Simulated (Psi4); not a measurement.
# NO2 (nitrogen dioxide) at UDSD-PBEP86/cc-pVTZ (density fitting for correlation)

What is the energy change on altering one bond length of NO2 (nitrogen dioxide) at UDSD-PBEP86/cc-pVTZ (density fitting for correlation)? 

The calculation is run with Psi4 1.11.

1 further run of the same task is left out (set aside as unsound or not needed).

## 1. Starting point

NO2: 3 atoms, total charge 0, spin state doublet. As SMILES, `[O]N=O`. The coordinates come from a PBE0-D4/def2-TZVP relaxation.

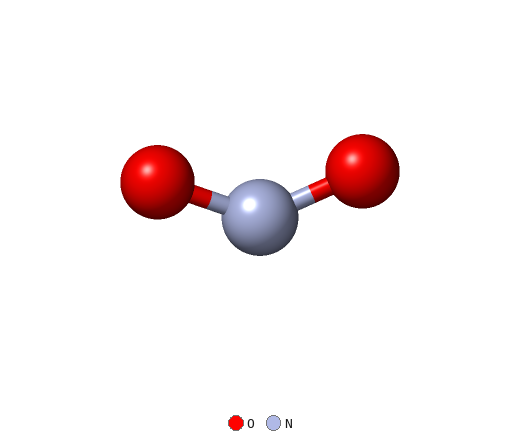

The structure, seen from a chosen angle (oxygen red, nitrogen light blue).

## 2. The energy at UDSD-PBEP86/cc-pVTZ (density fitting for correlation)

no2.inp

```
memory 1600 mb

molecule {
  0 2
  O
  N 1 R2
  O 2 R3 1 A3

  R2 = 1.182713
  R3 = 1.182717
  A3 = 134.7938
  units angstrom
  symmetry c1
}

set reference uks
set puream true
set e_convergence 1e-09
set d_convergence 1e-08
set scf_type pk
set dft_radial_points 99
set dft_spherical_points 590
set num_frozen_docc 3
set maxiter 100

result, w = energy('dsd-pbep86/cc-pVTZ', return_wfn=True)
```

The run is started by

```
$ psi4 -i no2.inp -o no2.out -n 1
```

no2.out:

```text
[...]
  Running in c1 symmetry.
[...]
  Nuclear repulsion =   65.620561215286727
[...]
  Multiplicity = 2
[...]
  Nalpha       = 12
  Nbeta        = 11
[...]
    Number of basis functions: 90
[...]
   @UKS iter   1:  -204.42091310811878   -3.45587e-01   5.48131e-03 ADIIS/DIIS
[...]
   @UKS iter  15:  -204.50422086137854   -1.90425e-12   3.24393e-09 DIIS
[...]
   @S^2 Observed:                7.623059991E-01
[...]
    Orbital Energies [Eh]
    ---------------------
    Alpha Occupied:
       1A    -20.181116     2A    -20.181079     3A    -15.415923
       4A     -1.558404     5A     -1.387589     6A     -0.870922
       7A     -0.756399     8A     -0.732194     9A     -0.710329
      10A     -0.527918    11A     -0.482542    12A     -0.425356
    Alpha Virtual:
      13A      0.020360    14A      0.314633    15A      0.379456
      16A      0.488384    17A      0.503938    18A      0.514723
      19A      0.602721    20A      0.660106    21A      0.708044
      22A      0.726779    23A      0.731374    24A      0.770389
      25A      0.774455    26A      1.040248    27A      1.040513
[...]
  @UKS Final Energy:  -204.50422086137854
   => Energetics <=
    Nuclear Repulsion Energy =             65.6205612152867275
    One-Electron Energy =                -409.7507726778922574
    Two-Electron Energy =                 146.4387320437994617
    DFT Exchange-Correlation Energy =      -6.8127414425724702
    Empirical Dispersion Energy =           0.0000000000000000
    VV10 Nonlocal Energy =                  0.0000000000000000
    Total Energy =                       -204.5042208613785419
[...]
 Multipole Moments:
 ------------------------------------------------------------------------------------
     Multipole            Electronic (a.u.)      Nuclear  (a.u.)        Total (a.u.)
 ------------------------------------------------------------------------------------
 L = 1.  Multiply by 2.5417464519 to convert [e a0] to [Debye]
 Dipole X            :         -0.1991943            0.0020756           -0.1971187
 Dipole Y            :         -0.0829185            0.0008641           -0.0820543
 Dipole Z            :         -0.0000000            0.0000000           -0.0000000
 Magnitude           :                                                    0.2135151
[...]
```

Wall time 9 s (1 thread of AMD EPYC 9R45 (Zen 5), shared host); peak memory 0.74 GiB.

## 3. The distorted shape at the same level

no2.json

```json
{
 "schema_name": "qcschema_input",
 "schema_version": 1,
 "molecule": {
  "schema_name": "qcschema_molecule",
  "schema_version": 2,
  "symbols": ["O", "N", "O"],
  "geometry": [0.21433463, -2.66882808, -0.16387705, -0.68371992, -0.64100077, -0.44074082, 0.10523885, 2.06225812, 0.27452051],
  "molecular_charge": 0,
  "molecular_multiplicity": 2,
  "fix_symmetry": "c1"
 },
 "driver": "energy",
 "model": {
  "method": "dsd-pbep86",
  "basis": "cc-pVTZ"
 },
 "keywords": {
  "reference": "uks",
  "puream": true,
  "e_convergence": 1e-09,
  "d_convergence": 1e-08,
  "scf_type": "pk",
  "dft_radial_points": 99,
  "dft_spherical_points": 590,
  "num_frozen_docc": 3,
  "maxiter": 100
 }
}
```

The run is started by

```
$ psi4 --qcschema no2.json -n 1 --memory 1600MB
```

stdout:

```text
[...]
  Running in c1 symmetry.
[...]
  Nuclear repulsion =   57.796282827446461
[...]
  Multiplicity = 2
[...]
  Nalpha       = 12
  Nbeta        = 11
[...]
    Number of basis functions: 90
[...]
   @UKS iter   1:  -204.23148945074536   -8.25457e-01   7.08148e-03 DIIS/ADIIS
[...]
   @UKS iter  31:  -204.42946540177630   -3.18039e-11   7.31960e-09 DIIS
[...]
   @S^2 Observed:                8.109070761E-01
[...]
    Orbital Energies [Eh]
    ---------------------
    Alpha Occupied:
       1A    -20.228996     2A    -20.175610     3A    -15.403895
       4A     -1.508724     5A     -1.256526     6A     -0.894999
       7A     -0.707275     8A     -0.700457     9A     -0.649239
      10A     -0.540593    11A     -0.488823    12A     -0.426191
    Alpha Virtual:
      13A     -0.024222    14A      0.098753    15A      0.339041
      16A      0.507708    17A      0.520052    18A      0.548041
      19A      0.588281    20A      0.655229    21A      0.675745
      22A      0.709912    23A      0.732088    24A      0.769410
      25A      0.780198    26A      1.033676    27A      1.043187
[...]
  @UKS Final Energy:  -204.42946540177630
   => Energetics <=
    Nuclear Repulsion Energy =             57.7962828274464613
    One-Electron Energy =                -394.4863688012609941
    Two-Electron Energy =                 139.0182216351888940
    DFT Exchange-Correlation Energy =      -6.7576010631506849
    Empirical Dispersion Energy =           0.0000000000000000
    VV10 Nonlocal Energy =                  0.0000000000000000
    Total Energy =                       -204.4294654017762980
[...]
 Multipole Moments:
 ------------------------------------------------------------------------------------
     Multipole            Electronic (a.u.)      Nuclear  (a.u.)        Total (a.u.)
 ------------------------------------------------------------------------------------
 L = 1.  Multiply by 2.5417464519 to convert [e a0] to [Debye]
 Dipole X            :         -0.0511706            0.0025599           -0.0486106
 Dipole Y            :         -0.3944177            0.0008877           -0.3935300
 Dipole Z            :         -0.0000000           -0.0000000           -0.0000000
 Magnitude           :                                                    0.3965209
[...]
```

The result, in JSON:

```text
{
 "driver": "energy",
 "model": {
  "method": "dsd-pbep86",
  "basis": "cc-pVTZ"
 },
 "success": true,
 "return_result": -204.7824391357907,
 "properties": {
  "calcinfo_nbasis": 90,
  "calcinfo_nmo": 90,
  "calcinfo_nalpha": 12,
  "calcinfo_nbeta": 11,
  "calcinfo_natom": 3,
  "nuclear_repulsion_energy": 57.79628282744646,
  "return_energy": -204.7824391357907,
  "scf_one_electron_energy": -394.486368801261,
  "scf_two_electron_energy": 139.0182216351889,
  "scf_xc_energy": -6.757601063150685,
  "scf_dipole_moment": [-0.04861062568994777, -0.39352997044857496, -2.5325544951306252e-17],
  "scf_total_energy": -204.4294654017763,
  "scf_iterations": 31
 }
}
```

Wall time 16 s (1 thread of AMD EPYC 9R45 (Zen 5), shared host); peak memory 0.74 GiB.

## 4. What came out

Level: UDSD-PBEP86/cc-pVTZ (density fitting for correlation), 3 core orbitals frozen.

```
                                                                 quantity          value
                                                first shape: total energy  -204.85674 Eh
    first shape: HOMO energy (SCF part's orbitals) (highest over α and β)      -11.57 eV
     first shape: LUMO energy (SCF part's orbitals) (lowest over α and β)       -0.70 eV
                                                        first shape: ⟨S²⟩          0.762
                                            distorted shape: total energy  -204.78244 Eh
distorted shape: HOMO energy (SCF part's orbitals) (highest over α and β)      -11.29 eV
 distorted shape: LUMO energy (SCF part's orbitals) (lowest over α and β)       -0.75 eV
                                                    distorted shape: ⟨S²⟩          0.811
        energy change with the N2–O3 bond stretched from 1.183 to 1.538 Å       2.022 eV
```

With the N2–O3 bond stretched from 1.183 to 1.538 Å the energy rises by 2.02 eV (195 kJ/mol). The first shape isn't relaxed at this level, so the change isn't measured from a minimum.
